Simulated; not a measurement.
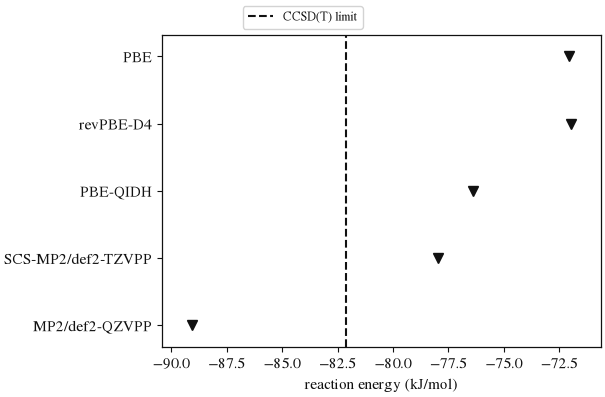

Electronic reaction energy of CH₇GaN₂O (C[O][Ga]([NH2])[NH2]) + CHF₃Te (FC(F)(F)[TeH]) → C₂H₃F₃Te (C[Te]C(F)(F)F) + GaN₂H₅O ([NH2][Ga]([NH2])[OH]) (SMILES in brackets) at several levels (functionals in def2-TZVPP unless a basis is named), isolated molecules at PBE0-D4 triple-zeta geometries, minima by their frequencies, no zero-point or thermal terms. The line is frozen-core CCSD(T) at the basis limit (MP2 extrapolated from triple and quadruple zeta, plus CCSD(T) less MP2 in a smaller set). PBE-QIDH holds a correlation term that converges slowly with the basis, so part of the distance to the limit is basis error. No dispersion term is added to PBE and PBE-QIDH. The distance of SCS-MP2/def2-TZVPP and MP2/def2-QZVPP to the limit includes basis error. Core potentials past Kr. The limit lies 7.7 kJ/mol from CCSD(T)/def2-TZVPP, so the line itself is uncertain by a part of that.

Q: What range do the values span, the line included?

A: From −89.1 kJ/mol (MP2/def2-QZVPP) to −72.0 kJ/mol (revPBE-D4).

Q: Which level comes closest to the line (CCSD(T) limit), and which misses most?

A: Closest SCS-MP2/def2-TZVPP (−77.9 kJ/mol), against −82.1 kJ/mol; farthest revPBE-D4 (−72.0 kJ/mol).

Note: no scalar relativity up to krypton; outer-core shells are correlated without core-valence functions, which makes the correlated values less sure; spin-orbit coupling is left out, and with Te it can shift these values; one conformer of each flexible molecule.
